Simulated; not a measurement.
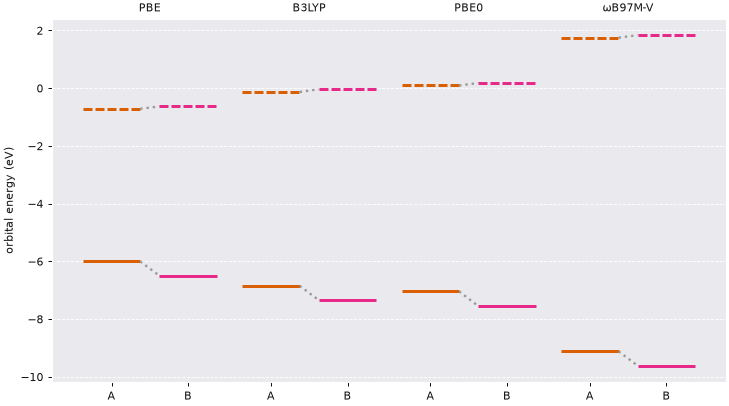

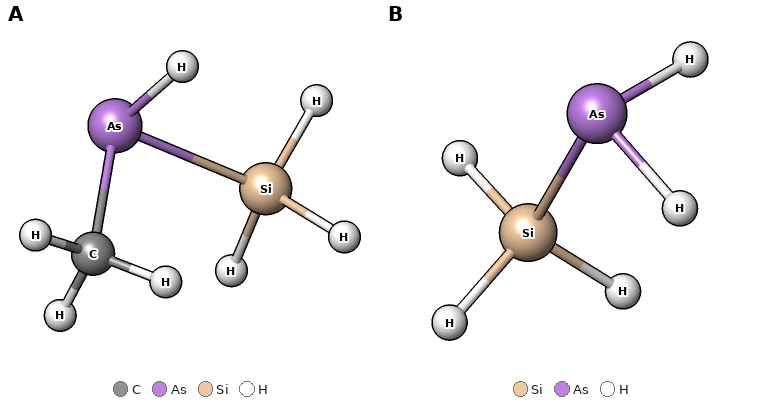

One change: A, CH₇AsSi (SMILES C[AsH][SiH3]), becomes B, SiAsH₅ (SMILES [SiH3][AsH2]). CH₃ on As is replaced by H. HOMO (solid) and LUMO (dashed) computed in def2-TZVPP at PBE0-D4/def2-TZVP geometries, both minima by their frequencies, gas phase. Empty levels above zero depend strongly on the basis.

### What does the change do to HOMO and LUMO?

PBE: the HOMO falls by 0.49 eV, the LUMO rises by 0.08 eV, and the separation goes from 5.29 to 5.86 eV. B3LYP: the HOMO falls by 0.49 eV, the LUMO rises by 0.10 eV, and the separation goes from 6.72 to 7.31 eV. PBE0: the HOMO falls by 0.51 eV, the LUMO rises by 0.09 eV, and the separation goes from 7.13 to 7.73 eV. ωB97M-V: the HOMO falls by 0.50 eV, the LUMO rises by 0.09 eV, and the separation goes from 10.87 to 11.45 eV.

### Do the functionals agree on the effect?

They agree on the direction for both levels; the HOMO shift lies between −0.51 and −0.49 eV and the LUMO shift between 0.08 and 0.10 eV, while the separations themselves differ by up to 5.6 eV between functionals.
